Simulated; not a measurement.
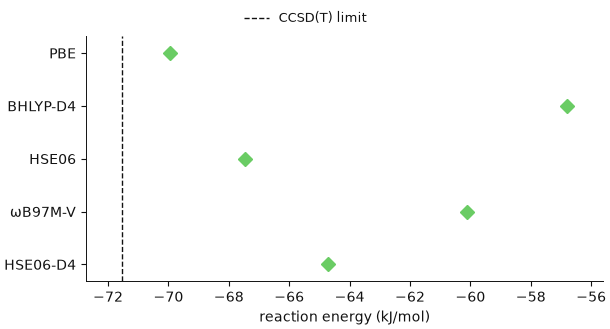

Electronic reaction energy of CH₈AlB₂N (BC[N](B)[AlH2]) + HI (I) → CH₄BI (BCI) + AlBNH₅ (B[NH][AlH2]) (SMILES in brackets) at several levels (functionals in def2-TZVPP unless a basis is named), isolated molecules at PBE0-D4 triple-zeta geometries, minima by their frequencies, no zero-point or thermal terms. The line is frozen-core CCSD(T) at the basis limit (MP2 extrapolated from triple and quadruple zeta, plus CCSD(T) less MP2 in a smaller set). No dispersion term is added to PBE and HSE06. Core potentials past Kr. The limit lies 5.4 kJ/mol from CCSD(T)/def2-TZVPP, so the line itself is uncertain by a part of that.

**What range do the values span, the line included?**

From −71.6 kJ/mol (CCSD(T) limit) to −56.8 kJ/mol (BHLYP-D4).

**What do zero-point energy and temperature add?**

Zero-point change 14.3 kJ/mol; at 298.15 K and 1 bar the CCSD(T) limit plus thermal terms gives an enthalpy of reaction of −60.2 and a free energy of −65.0 kJ/mol (harmonic PBE0-D4 modes, ideal gas).

Caveats: outer-core shells are correlated without core-valence functions, which makes the correlated values less sure; spin-orbit coupling is left out, and with I it can shift these values; one conformer of each flexible molecule.
